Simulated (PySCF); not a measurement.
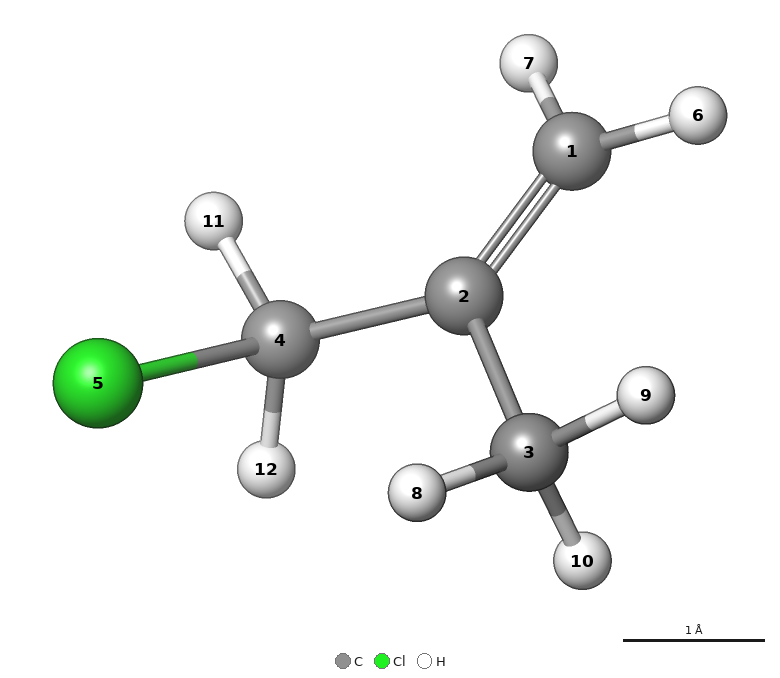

Orthographic view with a scale bar. Geometry: a frame of a GFN2-xTB molecular-dynamics simulation, not a minimum.

Reconstruct the coordinates (Å) as seen: x to the right, y up, z towards the viewer, origin at the mean of the atomic positions.

```xyz
12
C4H7Cl
C    0.93   1.26  -0.32
C    0.16   0.23  -0.08
C    0.63  -0.88   0.82
C   -1.15  -0.08  -0.73
Cl  -2.45  -0.39   0.50
H    1.83   1.52   0.19
H    0.62   1.89  -1.14
H   -0.17  -1.17   1.51
H    1.46  -0.48   1.45
H    1.01  -1.66   0.20
H   -1.62   0.76  -1.25
H   -1.25  -1.00  -1.17
```

Run time: the PBE0/pcSseg-1 NMR shielding run behind this (12 atoms in its input) took 28 s of wall time on one thread (processor not recorded).
